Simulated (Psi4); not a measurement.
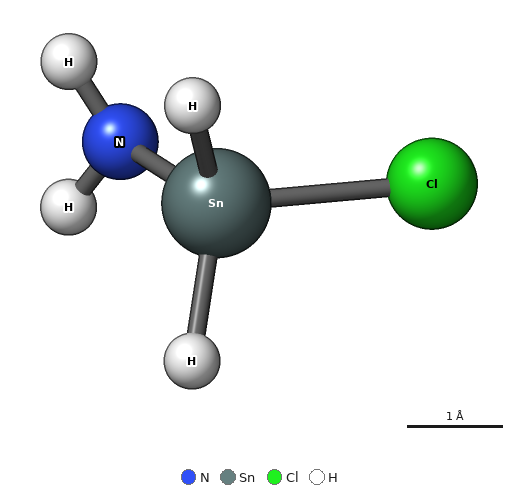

The input geometry (ball-and-stick view, seen at a tilt). Sticks mark near contacts.

**Single-point calculation, with input and output: SnNH4Cl**

- system: SnNH4Cl
- method: MP2/def2-SVPD, RHF, core potentials def2 (Psi4 1.11)

The geometry comes from this level: PBE0-D4/def2-TZVP.

**Input file (calc.dat)**
```
memory 1600 mb

molecule {
  0 1
  N     -0.972800    -0.020100    -0.835200
  Sn     0.562300     0.041400     0.449100
  Cl     0.846400    -2.133500     1.251000
  H     -1.803500     0.485500    -0.566500
  H     -0.756400     0.165200    -1.803000
  H      0.172800     0.976800     1.814600
  H      2.012400     0.416800    -0.355700
  symmetry c1
}

set globals {
  basis           def2-SVPD
  scf_type        df
  num_frozen_docc 10
  guess           core
}

e_tot = energy("mp2")
```

Hardware: 1 thread of AMD EPYC (Zen 5), 16 GiB of memory available, shared host.

Run as:
```bash
psi4 -n 1 calc.dat calc.out
```

**What the program printed**
```
Psi4 1.11 release

   => Loading Basis Set <=

    Name: DEF2-SVPD
    Role: ORBITAL
    Keyword: BASIS

    !!!  WARNING: ECP capability is in beta. Please check occupations closely.  !!!

         ---------------------------------------------------------
                                   SCF
                              RHF Reference
                        1 Threads,   1525 MiB Core
         ---------------------------------------------------------

  ==> Geometry <==

    Molecular point group: c1
    Full point group: C1

    Geometry (in Angstrom), charge = 0, multiplicity = 1:

       Center              X                  Y                   Z               Mass
    ------------   -----------------  -----------------  -----------------  -----------------
         N           -1.452940058077     0.372387741616    -1.326688447404    14.003074004430
         SN           0.082159941923     0.433887741616    -0.042388447404   119.902201630000
         CL           0.366259941923    -1.741012258384     0.759511552596    34.968852682000
         H           -2.283640058077     0.877987741616    -1.057988447404     1.007825032230
         H           -1.236540058077     0.557687741616    -2.294488447404     1.007825032230
         H           -0.307340058077     1.369287741616     1.323111552596     1.007825032230
         H            1.532259941923     0.809287741616    -0.847188447404     1.007825032230

  Running in c1 symmetry.

  Rotational constants: A =      0.30623  B =      0.09212  C =      0.07432 [cm^-1]
  Rotational constants: A =   9180.52776  B =   2761.82448  C =   2228.17106 [MHz]
  Nuclear repulsion =  186.923705781262044

  Charge       = 0
  Multiplicity = 1
  Electrons    = 50
  Nalpha       = 25
  Nbeta        = 25

  ==> Algorithm <==

  SCF Algorithm Type is DF.
  DIIS enabled.
  MOM disabled.
  Fractional occupation disabled.
  Guess Type is CORE.
  Energy threshold   = 1.00e-08
  Density threshold  = 1.00e-08
  Integral threshold = 1.00e-12

  ==> Primary Basis <==

  Basis Set: DEF2-SVPD
    Blend: DEF2-SVPD
    Number of shells: 47
    Number of basis functions: 111
    Number of Cartesian functions: 118
    Spherical Harmonics?: true
    Max angular momentum: 2

  Core potential: DEF2-SVPD
    Number of shells: 4
    Number of ECP primitives: 18
    Number of ECP core electrons: 28
    Max angular momentum: 3

   => Loading Basis Set <=

    Name: (DEF2-SVPD AUX)
    Role: JKFIT
    Keyword: DF_BASIS_SCF

  ==> Integral Setup <==

  DFHelper Memory: AOs need 0.050 GiB; user supplied 1.118 GiB.
  SCF_SUBTYPE=INCORE selected. In-core MEM_DF algorithm will be used.
  Using in-core AOs.

  ==> MemDFJK: Density-Fitted J/K Matrices <==

    J tasked:                   Yes
    K tasked:                   Yes
    wK tasked:                   No
    Memory [MiB]:              1144
    Algorithm:                 Core
    Schwarz Cutoff:           1E-12
    Mask sparsity (%):       0.9739
    Fitting Condition:        1E-10

   => Auxiliary Basis Set <=

  Basis Set: (DEF2-SVPD AUX)
    Blend: DEF2-UNIVERSAL-JKFIT
    Number of shells: 133
    Number of basis functions: 495
    Number of Cartesian functions: 637
    Spherical Harmonics?: true
    Max angular momentum: 5

  Minimum eigenvalue in the overlap matrix is 4.0817735589E-04.
  Reciprocal condition number of the overlap matrix is 5.5665202080E-05.
    Using symmetric orthogonalization.

  ==> Pre-Iterations <==

  SCF Guess: Core (One-Electron) Hamiltonian.

   -------------------------------------------------------
    Irrep   Nso     Nmo     Nalpha   Nbeta   Ndocc  Nsocc
   -------------------------------------------------------
     A        111     111      25      25      25       0
   -------------------------------------------------------
    Total     111     111      25      25      25       0
   -------------------------------------------------------

  ==> Iterations <==

                           Total Energy        Delta E     RMS |[F,P]|

   @DF-RHF iter   1:  -695.02962864537892   -6.95030e+02   1.09200e-01 ADIIS
   @DF-RHF iter   2:  -606.21736990409681    8.88123e+01   8.81949e-02 DIIS/ADIIS
   @DF-RHF iter   3:  -720.02984365039538   -1.13812e+02   2.27960e-02 DIIS/ADIIS
   @DF-RHF iter   4:  -694.79461591365464    2.52352e+01   6.43578e-02 DIIS/ADIIS
   @DF-RHF iter   5:  -726.67232994101744   -3.18777e+01   1.62359e-02 DIIS/ADIIS
   @DF-RHF iter   6:  -729.14226207297907   -2.46993e+00   5.88292e-03 DIIS/ADIIS
   @DF-RHF iter   7:  -729.42565269497049   -2.83391e-01   2.49285e-03 DIIS/ADIIS
   @DF-RHF iter   8:  -729.47444218861665   -4.87895e-02   6.58565e-04 DIIS/ADIIS
   @DF-RHF iter   9:  -729.48062152094315   -6.17933e-03   2.15115e-04 DIIS/ADIIS
   @DF-RHF iter  10:  -729.48148196784587   -8.60447e-04   6.33910e-05 DIIS
   @DF-RHF iter  11:  -729.48156820152963   -8.62337e-05   1.89243e-05 DIIS
   @DF-RHF iter  12:  -729.48157599911451   -7.79758e-06   4.76386e-06 DIIS
   @DF-RHF iter  13:  -729.48157637212751   -3.73013e-07   1.02602e-06 DIIS
   @DF-RHF iter  14:  -729.48157638832322   -1.61957e-08   2.72002e-07 DIIS
   @DF-RHF iter  15:  -729.48157638991518   -1.59196e-09   7.19408e-08 DIIS
   @DF-RHF iter  16:  -729.48157639003182   -1.16643e-10   2.29599e-08 DIIS
   @DF-RHF iter  17:  -729.48157639004114   -9.32232e-12   4.89190e-09 DIIS
  Energy and wave function converged.

  ==> Post-Iterations <==

    Orbital Energies [Eh]
    ---------------------

    Doubly Occupied:

       1A   -104.774052     2A    -15.558034     3A    -10.534691
       4A     -8.009201     5A     -8.006909     6A     -8.006904
       7A     -5.904522     8A     -4.096528     9A     -4.093421
      10A     -4.092812    11A     -1.370780    12A     -1.366684
      13A     -1.362359    14A     -1.357822    15A     -1.356702
      16A     -1.109590    17A     -1.051855    18A     -0.683166
      19A     -0.658451    20A     -0.529645    21A     -0.491724
      22A     -0.487857    23A     -0.441278    24A     -0.432130
      25A     -0.411482

    Virtual:

      26A      0.058955    27A      0.082850    28A      0.092881
      29A      0.109319    30A      0.133112    31A      0.139619
      32A      0.146057    33A      0.172136    34A      0.175776
      35A      0.194202    36A      0.207450    37A      0.218174
      38A      0.221687    39A      0.231105    40A      0.246214
      41A      0.261772    42A      0.269298    43A      0.299612
      44A      0.312366    45A      0.342011    46A      0.349707
      47A      0.364575    48A      0.371509    49A      0.394128
      50A      0.400697    51A      0.408647    52A      0.417823
      53A      0.433562    54A      0.448545    55A      0.464311
      56A      0.484614    57A      0.503116    58A      0.509702
      59A      0.521863    60A      0.538507    61A      0.565282
      62A      0.596187    63A      0.644630    64A      0.653047
      65A      0.681582    66A      0.684206    67A      0.702639
      68A      0.773937    69A      0.796669    70A      0.844619
      71A      0.857543    72A      0.909280    73A      0.958228
      74A      1.053778    75A      1.122605    76A      1.142870
      77A      1.165034    78A      1.256054    79A      1.265358
      80A      1.274465    81A      1.308574    82A      1.317984
      83A      1.361230    84A      1.366809    85A      1.375305
      86A      1.404730    87A      1.576048    88A      1.638654
      89A      1.689442    90A      1.741197    91A      1.898772
      92A      1.945288    93A      1.961834    94A      1.983219
      95A      2.064266    96A      2.066183    97A      2.160695
      98A      2.195871    99A      2.250406   100A      2.298328
     101A      2.487436   102A      2.595224   103A      2.927814
     104A      2.995370   105A      3.121233   106A      3.576608
     107A      3.884983   108A     16.169593   109A     16.356376
     110A     16.709979   111A     52.868486

    Final Occupation by Irrep:
              A
    DOCC [    25 ]
    NA   [    25 ]
    NB   [    25 ]

  @DF-RHF Final Energy:  -729.48157639004114

   => Energetics <=

    Nuclear Repulsion Energy =            186.9237057812620435
    One-Electron Energy =               -1460.4333657109443720
    Two-Electron Energy =                 544.0280835396412158
    Total Energy =                       -729.4815763900411412

Computation Completed

Properties will be evaluated at   0.000000,   0.000000,   0.000000 [a0]

Properties computed using the SCF density matrix

 Multipole Moments:

 ------------------------------------------------------------------------------------
     Multipole            Electronic (a.u.)      Nuclear  (a.u.)        Total (a.u.)
 ------------------------------------------------------------------------------------

 L = 1.  Multiply by 2.5417464519 to convert [e a0] to [Debye]
 Dipole X            :          8.2302458           -8.3750827           -0.1448369
 Dipole Y            :         27.5624271          -26.1362595            1.4261675
 Dipole Z            :         -0.1432782           -0.3481298           -0.4914080
 Magnitude           :                                                    1.5153921

 ------------------------------------------------------------------------------------

	total time  =          1 seconds =       0.02 minutes

  //>>>>>>>>>>>>>>>>>>>>>>>>>>>>>>>>>>>//
  //               DFMP2               //
  //<<<<<<<<<<<<<<<<<<<<<<<<<<<<<<<<<<<//

   => Loading Basis Set <=

    Name: (DEF2-SVPD AUX)
    Role: RIFIT
    Keyword: DF_BASIS_MP2

	 --------------------------------------------------------
	                          DF-MP2
	      2nd-Order Density-Fitted Moller-Plesset Theory
	              RMP2 Wavefunction,   1 Threads

	 --------------------------------------------------------

   => Auxiliary Basis Set <=

  Basis Set: (DEF2-SVPD AUX)
    Blend: DEF2-SVPD-RI
    Number of shells: 114
    Number of basis functions: 364
    Number of Cartesian functions: 433
    Spherical Harmonics?: true
    Max angular momentum: 4

	 --------------------------------------------------------
	                 NBF =   111, NAUX =   364
	 --------------------------------------------------------
	   CLASS    FOCC     OCC    AOCC    AVIR     VIR    FVIR
	   PAIRS      10      25      15      86      86       0
	 --------------------------------------------------------

	-----------------------------------------------------------
	 ==================> DF-MP2 Energies <====================
	-----------------------------------------------------------
	 Reference Energy          =    -729.4815763900411412 [Eh]
	 Singles Energy            =      -0.0000000000000000 [Eh]
	 Same-Spin Energy          =      -0.1147365738021545 [Eh]
	 Opposite-Spin Energy      =      -0.3417662609818906 [Eh]
	 Correlation Energy        =      -0.4565028347840451 [Eh]
	 Total Energy              =    -729.9380792248251737 [Eh]
	-----------------------------------------------------------
	 ================> DF-SCS-MP2 Energies <==================
	-----------------------------------------------------------
	 SCS Same-Spin Scale       =       0.3333333333333333 [-]
	 SCS Opposite-Spin Scale   =       1.2000000000000000 [-]
	 SCS Same-Spin Energy      =      -0.0382455246007182 [Eh]
	 SCS Opposite-Spin Energy  =      -0.4101195131782687 [Eh]
	 SCS Correlation Energy    =      -0.4483650377789868 [Eh]
	 SCS Total Energy          =    -729.9299414278201539 [Eh]
	-----------------------------------------------------------

	total time  =          0 seconds =       0.00 minutes

    Psi4 run time: 0:00:01.50
```

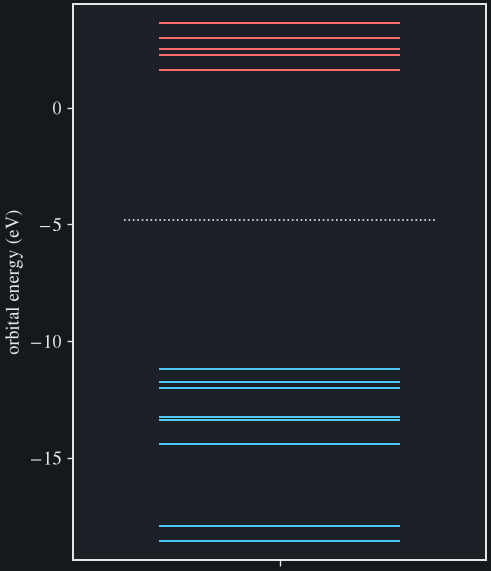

Orbital energies near the frontier (SCF reference); the dotted line parts filled from empty levels, and levels within 0.02 eV of each other stand side by side. Highest filled −11.20 eV, lowest empty 1.60 eV, 12.80 eV apart.

**Summary**

| quantity | value |
| --- | --- |
| outcome | converged |
| total energy | −729.938079 hartree |
| SCF energy | −729.481576 hartree |
| MP2 energy | −729.938079 hartree |
| correlation energy | −0.456503 hartree |
| basis functions | 111 |
| HOMO of the SCF reference | −11.20 eV |
| LUMO of the SCF reference | 1.60 eV |
| wall time | 2.1 s |
| peak memory | 0.24 GiB |
